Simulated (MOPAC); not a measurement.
# C2H4CuF (Cu(C2H4)F), step by step

We compute a geometry optimisation (singlet C2H4CuF, PM6-D3H4), then a structure relaxation (singlet C2H4CuF, PM6-D3H4), then a calculation of the kind “saddle” (singlet C2H4CuF, PM6-D3H4), then a transition-state search (singlet C2H4CuF, PM6-D3H4), then the harmonic vibrations (singlet C2H4CuF, PM6-D3H4), then the intrinsic reaction coordinate (singlet C2H4CuF, PM6-D3H4) of C2H4CuF. 

The calculation is run with MOPAC 23.2.5.

10 further runs of the same task are left out: 4 that didn't finish, 6 set aside as unsound or not needed.

**1. The structure to begin with**

C2H4CuF: 8 atoms, total charge 0, spin state singlet. SMILES: `[F][Cu]1<-[CH2]=[CH2]->1`. The shape comes from GFN2-xTB, which is rough for such elements, and wasn't checked as a minimum. This is one conformer, not always the lowest. The run starts from this shape.

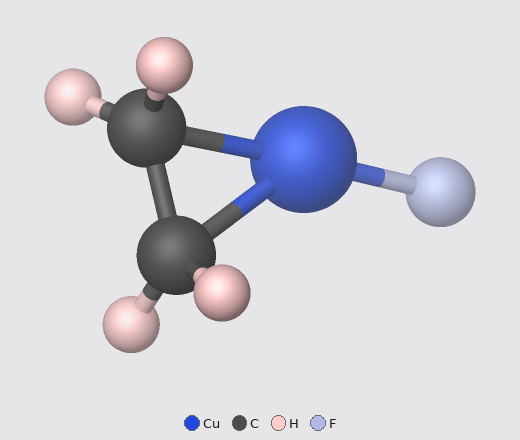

Viewed from a chosen angle; copper blue, carbon dark grey, hydrogen pink, fluorine light blue.

**2. A geometry optimisation at PM6-D3H4 (run 1)**

c2h4cuf.mop reads:

```
PM6-D3H4 GNORM=0.2 CYCLES=200 THREADS=1 AUX(PRECISION=6)
Cu(C2H4)F, PM6-D3H4

Cu    -0.122660 1     0.179040 1    -1.258380 1
C     -0.403380 1     0.584320 1     0.622060 1
C      0.377500 1    -0.546980 1     0.521750 1
H      0.053710 1     1.535520 1     0.870870 1
H     -1.454860 1     0.494010 1     0.871040 1
H     -0.051990 1    -1.531250 1     0.629570 1
H      1.449420 1    -0.494580 1     0.631040 1
F      0.152260 1    -0.220070 1    -2.887960 1
```

On the command line:

```console
$ mopac c2h4cuf.mop
```

c2h4cuf.out:

```text
MOPAC v23.2.5
PM6-D3H4 CALCULATION RESULTS
[...]
 *  GNORM      - EXIT WHEN GRADIENT NORM DROPS BELOW 0.200
[...]
           Empirical Formula: C2 H4 Cu F  =     8 atoms
      MOLECULAR POINT GROUP   :   Cs
[...]
 CYCLE:     1 TIME:   0.008 TIME LEFT:  2.00D  GRAD.:    59.988 HEAT:  13.62656
[...]
 CYCLE:    18 TIME:   0.000 TIME LEFT:  2.00D  GRAD.:     0.162 HEAT:  11.28796
[...]
     SCF FIELD WAS ACHIEVED
[...]
          FINAL HEAT OF FORMATION =         11.28796 KCAL/MOL =      47.22884 KJ/MOL
          COSMO AREA              =        102.31 SQUARE ANGSTROMS
          COSMO VOLUME            =         81.19 CUBIC ANGSTROMS
          GRADIENT NORM           =          0.16223          =       0.05736 PER ATOM
          IONIZATION POTENTIAL    =          9.044819 EV
          HOMO LUMO ENERGIES (EV) =         -9.045 -0.436
          NO. OF FILLED LEVELS    =         15
          MOLECULAR WEIGHT        =        110.5980         POINT GROUP:  Cs
[...]
                             CARTESIAN COORDINATES
   1   Cu       -0.117068943     0.170244200    -1.296930518
   2    C       -0.405122900     0.587231601     0.681000330
   3    C        0.376592620    -0.545560571     0.551879375
   4    H        0.033566484     1.574111376     0.902187258
   5    H       -1.483288252     0.526100718     0.903025189
   6    H       -0.046846137    -1.560906919     0.660482953
   7    H        1.476254184    -0.511670236     0.659557614
   8    F        0.147963930    -0.212940129    -2.916545583
           Empirical Formula: C2 H4 Cu F  =     8 atoms
      MOLECULAR POINT GROUP   :   Cs
[...]
              NET ATOMIC CHARGES AND DIPOLE CONTRIBUTIONS
  ATOM NO.   TYPE          CHARGE      No. of ELECS.   s-Pop       p-Pop       d-Pop
    1         Cu           0.671278       10.3287     0.64363     0.00170     9.68339
    2          C          -0.414054        4.4141     1.12591     3.28815
    3          C          -0.195745        4.1957     1.12509     3.07066
    4          H           0.169365        0.8306     0.83064
    5          H           0.169329        0.8307     0.83067
    6          H           0.157395        0.8426     0.84260
    7          H           0.157491        0.8425     0.84251
    8          F          -0.715059        7.7151     1.98024     5.73482
 DIPOLE           X         Y         Z       TOTAL
 POINT-CHG.    -0.532     0.767     6.429     6.496
 HYBRID        -0.023     0.033    -0.176     0.181
 SUM           -0.555     0.800     6.253     6.328
[...]
 * JOB ENDED NORMALLY *
[...]
```

Wall time 0.1 s (1 thread of Arm Neoverse N1, shared host).

Steps, from the record of the run:

```tsv
step	energy from the first frame kept (eV)	largest force (eV/Å)
0	0.0000	1.6929
1	-0.0087	2.0004
2	-0.0702	1.3906
3	-0.0934	0.4361
4	-0.0992	0.1492
5	-0.1001	0.1203
6	-0.1009	0.0793
7	-0.1012	0.0261
8	-0.1012	0.0152
9	-0.1013	0.0094
10	-0.1013	0.0083
11	-0.1013	0.0097
12	-0.1013	0.0105
13	-0.1013	0.0115
14	-0.1014	0.0097
15	-0.1014	0.0073
16	-0.1014	0.0047
17	-0.1014	0.0041
```

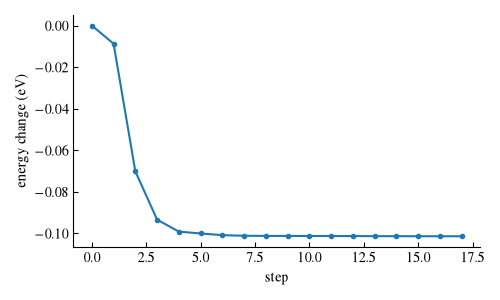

Energy along the run.

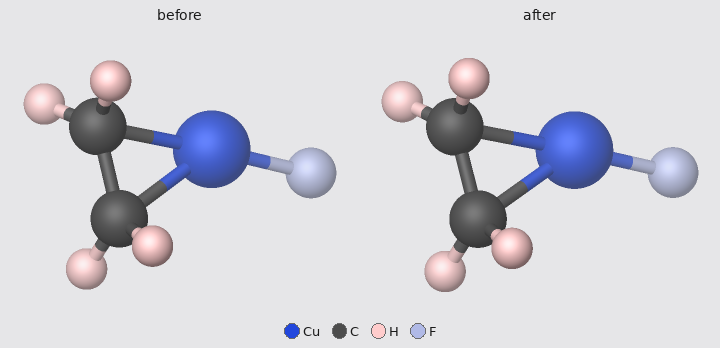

Before and after, at one scale.

After the run. Bond lengths: Cu1–C2 2.042 Å, Cu1–C3 2.043 Å, C2–C3 1.382 Å, Cu1–F8 1.685 Å, C2–H4 1.102 Å, C2–H5 1.102 Å, C3–H6 1.105 Å, C3–H7 1.105 Å. Some angles: Cu1–C2–C3 70.3°, C2–Cu1–C3 39.6°, C2–Cu1–F8 178.3°, C3–Cu1–F8 138.8°, Cu1–C3–C2 70.2°, Cu1–C2–H4 108.7°, Cu1–C2–H5 108.8°, C3–C2–H4 121.8°, C3–C2–H5 121.8°, Cu1–C3–H6 108.6°.

**3. Base: a structure relaxation at PM6-D3H4 (run 2)**

input.mop reads:

```
PM6-D3H4 GNORM=0.2 CYCLES=200 THREADS=1 AUX(PRECISION=6)
job C2H4CuF

Cu    -0.122660 +1     0.179040 +1    -1.258380 +1
C     -0.403380 +1     0.584320 +1     0.622060 +1
C      0.377500 +1    -0.546980 +1     0.521750 +1
H      0.053710 +1     1.535520 +1     0.870870 +1
H     -1.454860 +1     0.494010 +1     0.871040 +1
H     -0.720023 +1    -0.441035 +1    -1.870708 +1
H      1.449420 +1    -0.494580 +1     0.631040 +1
F      0.152260 +1    -0.220070 +1    -2.887960 +1
```

On the command line:

```console
$ mopac input.mop
```

input.out:

```text
MOPAC v23.2.5
PM6-D3H4 CALCULATION RESULTS
[...]
 *  GNORM      - EXIT WHEN GRADIENT NORM DROPS BELOW 0.200
[...]
           Empirical Formula: C2 H4 Cu F  =     8 atoms
      MOLECULAR POINT GROUP   :   C1
[...]
 CYCLE:     1 TIME:   0.008 TIME LEFT:  2.00D  GRAD.:   709.887 HEAT:  208.0948
[...]
 CYCLE:    81 TIME:   0.004 TIME LEFT:  2.00D  GRAD.:     0.193 HEAT:  18.95876
[...]
     SCF FIELD WAS ACHIEVED
[...]
          FINAL HEAT OF FORMATION =         18.95876 KCAL/MOL =      79.32343 KJ/MOL
          COSMO AREA              =        105.01 SQUARE ANGSTROMS
          COSMO VOLUME            =         84.41 CUBIC ANGSTROMS
          GRADIENT NORM           =          0.19322          =       0.06831 PER ATOM
          IONIZATION POTENTIAL    =          8.337599 EV
          HOMO LUMO ENERGIES (EV) =         -8.338  2.019
          NO. OF FILLED LEVELS    =         15
          MOLECULAR WEIGHT        =        110.5980         POINT GROUP:  C1
[...]
                             CARTESIAN COORDINATES
   1   Cu        0.541074518     0.505891276    -1.477448497
   2    C       -0.653478890     0.461185740     1.063443926
   3    C        0.290765600    -0.054533554     0.284443976
   4    H       -0.795434586     0.129167680     2.092909249
   5    H       -1.346810231     1.236272343     0.749048480
   6    H       -0.962984278    -1.277772641    -3.191840971
   7    H        0.958739754    -0.833941788     0.649058952
   8    F       -0.454134179    -0.687638176    -2.602803245
           Empirical Formula: C2 H4 Cu F  =     8 atoms
      MOLECULAR POINT GROUP   :   C1
[...]
              NET ATOMIC CHARGES AND DIPOLE CONTRIBUTIONS
  ATOM NO.   TYPE          CHARGE      No. of ELECS.   s-Pop       p-Pop       d-Pop
    1         Cu           0.290769       10.7092     0.83873     0.00055     9.86995
    2          C          -0.399284        4.3993     1.12057     3.27871
    3          C          -0.224371        4.2244     1.15364     3.07073
    4          H           0.133733        0.8663     0.86627
    5          H           0.137946        0.8621     0.86205
    6          H           0.219818        0.7802     0.78018
    7          H           0.103552        0.8964     0.89645
    8          F          -0.262163        7.2622     1.96638     5.29579
 DIPOLE           X         Y         Z       TOTAL
 POINT-CHG.     0.324    -0.115    -2.339     2.364
 HYBRID        -0.150    -0.154     0.105     0.239
 SUM            0.174    -0.269    -2.234     2.257
[...]
 * JOB ENDED NORMALLY *
[...]
```

Wall time 0.29 s (1 thread of Arm Neoverse N1, shared host).

Step by step:

```tsv
step	energy from the first frame kept (eV)	largest force (eV/Å)
0	0.0000	22.7398
4	-4.1205	1.0290
8	-5.4034	6.7775
12	-6.6271	1.7985
16	-7.5298	3.2031
20	-7.9939	2.2475
24	-8.1073	0.2245
28	-8.1237	0.3130
32	-8.1280	0.0898
36	-8.1379	0.1204
40	-8.1510	0.6332
44	-8.1601	0.1473
48	-8.1720	0.0720
52	-8.1769	0.1582
56	-8.1802	0.0292
60	-8.1815	0.1070
64	-8.1908	0.1837
68	-8.2008	0.1274
72	-8.2017	0.0203
76	-8.2017	0.0077
80	-8.2017	0.0053
```

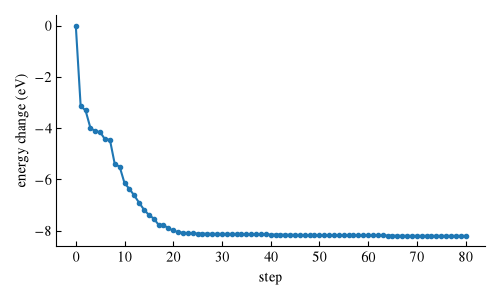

Energy along the run.

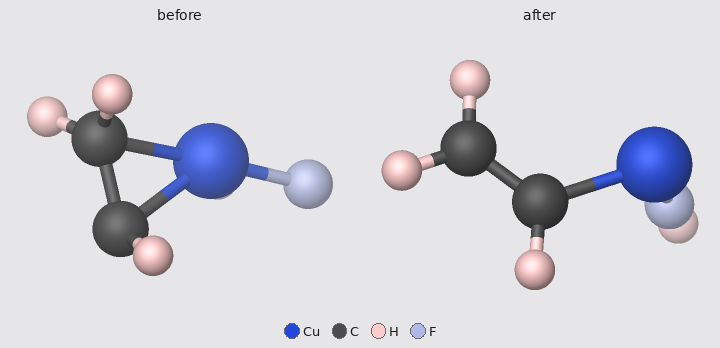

Before and after, at one scale.

After the run. Bond lengths: Cu1–C3 1.866 Å, C2–C3 1.328 Å, Cu1–F8 1.919 Å, C2–H4 1.091 Å, C2–H5 1.086 Å, C3–H7 1.089 Å, H6–F8 0.977 Å. Angles: Cu1–C3–C2 122.2°, C3–Cu1–F8 107.3°, Cu1–C3–H7 116.7°, C2–C3–H7 121.2°, C3–C2–H4 121.9°, C3–C2–H5 124.1°, Cu1–F8–H6 178.6°, H4–C2–H5 114.0°.

**4. A calculation of the kind “saddle” at PM6-D3H4 (run 3)**

input.mop reads:

```
PM6-D3H4 SINGLET SADDLE XYZ THREADS=1 AUX(PRECISION=6)
C2H4CuF, PM6-D3H4

Cu    -0.117069     0.170244    -1.296931
C     -0.405123     0.587232     0.681000
C      0.376593    -0.545561     0.551879
H      0.033566     1.574111     0.902187
H     -1.483288     0.526101     0.903025
H     -0.046846    -1.560907     0.660483
H      1.476254    -0.511670     0.659558
F      0.147964    -0.212940    -2.916546

Cu     0.541075     0.505891    -1.477448
C     -0.653479     0.461186     1.063444
C      0.290766    -0.054534     0.284444
H     -0.795435     0.129168     2.092909
H     -1.346810     1.236272     0.749048
H     -0.962984    -1.277773    -3.191841
H      0.958740    -0.833942     0.649059
F     -0.454134    -0.687638    -2.602803
```

On the command line:

```console
$ mopac input.mop
```

input.out:

```text
MOPAC v23.2.5
PM6-D3H4 CALCULATION RESULTS
[...]
           Empirical Formula: C2 H4 Cu F  =     8 atoms
      MOLECULAR POINT GROUP   :   Cs
[...]
 GRADIENT NORM       0.196792
[...]
 GRADIENT NORM       1.993456
[...]
 GRADIENT NORM      16.089280
[...]
     SCF FIELD WAS ACHIEVED
[...]
          FINAL HEAT OF FORMATION =         48.51385 KCAL/MOL =     202.98195 KJ/MOL
          COSMO AREA              =         99.16 SQUARE ANGSTROMS
          COSMO VOLUME            =         81.52 CUBIC ANGSTROMS
          GRADIENT NORM           =          5.39578          =       1.90770 PER ATOM
          IONIZATION POTENTIAL    =          9.050960 EV
          HOMO LUMO ENERGIES (EV) =         -9.051  0.450
          NO. OF FILLED LEVELS    =         15
          MOLECULAR WEIGHT        =        110.5980         POINT GROUP:  C1
[...]
                             CARTESIAN COORDINATES
   1   Cu        0.655893952     0.878248790    -1.461837534
   2    C       -0.677891193     0.355289484     0.807235871
   3    C        0.003320677    -0.441833242    -0.016704929
   4    H       -0.491397537     0.359864080     1.884230051
   5    H       -1.504818209     0.993868068     0.489835402
   6    H       -0.559271950    -0.876997337    -1.284986594
   7    H        0.747491507    -1.145713287     0.335902858
   8    F       -0.373251629    -0.443477619    -2.356899285
           Empirical Formula: C2 H4 Cu F  =     8 atoms
      MOLECULAR POINT GROUP   :   C1
[...]
              NET ATOMIC CHARGES AND DIPOLE CONTRIBUTIONS
  ATOM NO.   TYPE          CHARGE      No. of ELECS.   s-Pop       p-Pop       d-Pop
    1         Cu           0.529320       10.4707     0.51697     0.00054     9.95317
    2          C          -0.245548        4.2455     1.12983     3.11572
    3          C          -0.436490        4.4365     1.17532     3.26117
    4          H           0.126257        0.8737     0.87374
    5          H           0.135281        0.8647     0.86472
    6          H           0.374682        0.6253     0.62532
    7          H           0.131986        0.8680     0.86801
    8          F          -0.615490        7.6155     1.98084     5.63465
 DIPOLE           X         Y         Z       TOTAL
 POINT-CHG.     1.755     2.611     1.695     3.574
 HYBRID         0.173     0.153     0.462     0.516
 SUM            1.928     2.763     2.157     4.001
[...]
 * JOB ENDED NORMALLY *
[...]
```

It took 3.9 s on 1 thread of Arm Neoverse N1, shared host.

(Part 1 of 2 ends here.)
